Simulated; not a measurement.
**Single-point calculation, with input and output: LiLa3P3**

- system: LiLa3P3 (slab, 7 atoms in the cell)
- method: DFT, PBE, paw_fr, spin-orbit coupling

The run did not end well. Figures and captions count atoms from 1; the log counts them from 0 in places.

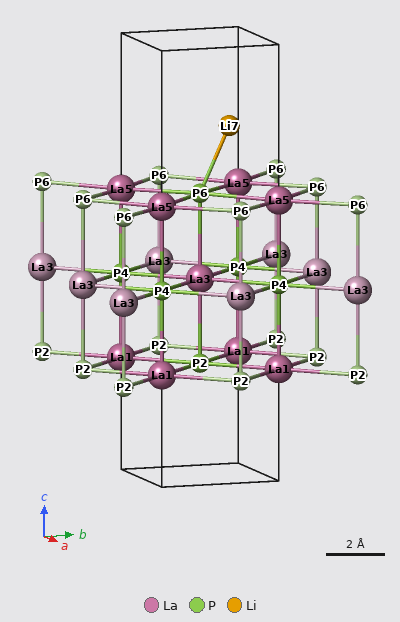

The input geometry (ball-and-stick view of the cell of the calculation, with the vacuum cut short, seen slightly off an axis; neighbours outside the cell are drawn fainter; atoms are numbered from 1 in the order of the input).

Input file
```yaml
crystal:
  lattice:
    - [4.2803223152, 0.0, 0.0]
    - [0.0, 4.2803223152, 0.0]
    - [0.0, 0.0, 25.0532898695]
  atoms:
    - { symbol: La, position: [0.0, 0.0, 0.3392767994] }
    - { symbol: P, position: [0.5, 0.5, 0.3392767994] }
    - { symbol: La, position: [0.5, 0.5, 0.4573755466] }
    - { symbol: P, position: [0.0, 0.0, 0.4570484205] }
    - { symbol: La, position: [0.0, 0.0, 0.5744955582] }
    - { symbol: P, position: [0.5, 0.5, 0.5764312765] }
    - { symbol: Li, position: [0.5, 0.75, 0.6686758445] }
basis:
  ecutwfc: 420
kpoints:
  mp_grid: { grid: [7, 7, 1] }
hamiltonian:
  xc: pbe
  pseudopotentials: { kind: paw_fr }
scf:
  occupations: { method: gaussian, width: 0.1 }
  lower_state_search: "off"
  algorithm: density_mixing
output:
  forces: true
  eigenvalues: true
efield:
  axis: 3
  dipole_correction: true
  ramp_width: 0.04
magnetization:
  noncollinear: true
  spin_orbit: true
```

Launch command:
```bash
dft run input.yaml --threads 2 --pin off --max-ram 5632MiB --backend cpu --events-out ev --progress --plain --runs-dir out
```

Log
```
Engine: dft, aarch64-unknown-linux-gnu
Pseudopotentials: kind: paw_fr
Pseudopotential: La, paw_fr, valence charge 11, recommended cutoff 420 eV (normal), La.paw#standard-fr
Pseudopotential: P, paw_fr, valence charge 5, recommended cutoff 420 eV (normal), P.paw#standard-fr
Pseudopotential: Li, paw_fr, valence charge 3, recommended cutoff 420 eV (normal), Li.paw#standard-fr
Functional definition: PBE
  parameter kappa = 0.804
  parameter beta = 0.06672455060314922
  exchange = pbe_x(kappa = kappa, mu = beta*pi^2/3)
  correlation = pbe_c(beta = beta)
non-collinear run that drives no moment, with spin-orbit: no starting moment large enough to seed its density (crystal.atoms[].spin), no starting occupations that ask for one, no magnetisation constraint and no magnetic field, so the semilocal B_xc is pinned to zero
Crystal: 7 atoms, lattice volume = 459.005 Å³
Basis set: ecut = 420 eV, 8939 PW (Γ), exchange–correlation on 60×60×360 points (8 copies of the dense FFT grid, shifted against one another)
Bands: 66, of which v1, the nominal top of the filled ones, is band 51 counted from 1 (50 counted from 0)
Symmetry: 2 space group operations + 2 with time reversal
Space group: Pm (ITA 6), of the structure as read, at distance tolerance 7.7e-5 Å
k-points: 16 of 49 (time reversal used)
Projection manifold: j_resolved (fully-relativistic pseudo-atomic orbitals)
Non-local potential: La, projectors of the file, l = 0: 3, l = 1: 4, l = 2: 4, l = 3: 6
Non-local potential: P, projectors of the file, l = 0: 2, l = 1: 4, l = 2: 4
Non-local potential: Li, projectors of the file, l = 0: 3, l = 1: 4, l = 2: 2
PAW form: soft (Blöchl's): semilocal exchange-correlation on the pseudo side does not see the compensation charge
PAW one-centre angular grid: La, 590 points (default); XC on 64 Gauss nodes
PAW one-centre angular grid: P, 110 points (default); XC on 64 Gauss nodes
PAW one-centre angular grid: Li, 110 points (default); XC on 64 Gauss nodes
Initial density: superposition of atomic densities (neutral atoms: chi_scale 0, normalization atom)
Initial wavefunctions: pseudopotential atomic-orbital guess
Functional: x = pbe(κ = 0.804, μ = 0.2195149727645171), c = pbe(β = 0.06672455060314922)
SCF iter   1: F=—  HF=-21250.077482 eV  |F-HF|=—  |Δ(HF+E_count)|=         —  Δρ=2.52e-2  dr2=2.13e1  dr2_m=0.00e0 (ungated)  ethr=3.10e-3  |M|=0.00e0 ∫|m|=0.00e0 μB  |m|>n=0.0e0 m-floor=0.0e0 τ_xc=0.0e0  β_m=1.00  p=-0.000 e·Å  D=-1.75e-7 V/Å  ΔV_dip=0.00 eV  dr2_dipole=2.70e0  V_vac-E_F(+/−)=6.75/6.75 eV  ⟨swp⟩=9.6  Hψ=7759  notcnv=0
efield: sawtooth ramp at fractional position 0.9840 (placed from the atoms, in the widest stretch of the axis that holds none; the zero of the levels goes with the place), width 0.0400; the density the first Hamiltonian is built on has a dipole p = -0.000 e·Å; the dipole correction subtracts the counter field D = -1.75e-7 V/Å, which shifts the + side's vacuum level by +0.00 eV against the − side's; the planar-averaged density in the ramp window peaks in size at 3.5e-7 e/Å³
preconditioner: auto → LDOS  [metal: Δε(μ)=0.020 eV  Ē_g=6.155 eV  σ=0.100 eV  W_gap=0.11  n_scr=50 (ndim 8)  ℏωp=8.7 eV  f_vac=0.488  D(μ)=3.30/eV (n_scr^D=8)  β→1.0]
spin=Noncollinear: LDOS preconditioning applied to the charge; magnetization (m_x, m_y, m_z) channels mix plain (no charge-response kernel on spin).
SCF iter   2: F=—  HF=-21271.647079 eV  |F-HF|=—  |Δ(HF+E_count)|=    2.16e1  Δρ=6.71e-2  dr2=1.43e3  dr2_m=0.00e0 (ungated)  ethr=3.10e-3  |M|=0.00e0 ∫|m|=0.00e0 μB  |m|>n=0.0e0 m-floor=0.0e0 τ_xc=0.0e0  β_m=0.27  p=0.782 e·Å  D=3.08e-1 V/Å  ΔV_dip=-7.73 eV  dr2_dipole=1.47e3  V_vac-E_F(+/−)=-4.50/3.22 eV  ⟨swp⟩=24.9  Hψ=15773  notcnv=0  defer=145  recentre
```

What the run reported

- outcome: stopped at the time limit
- hardware: 2 threads of Arm Neoverse V1, 24 GiB of memory available, shared host
- wall time: 1.7 min (CPU time 3.4 min)
- peak memory: 2.2 GiB

What went wrong

Settings chosen away from the usual ones: hamiltonian.pseudopotentials set to {"kind": "paw_fr"}; magnetization set to {"noncollinear": true, "spin_orbit": true}; scf.lower_state_search set to off; scf.algorithm set to density_mixing. The run was cut off by its time limit, so the output is incomplete.
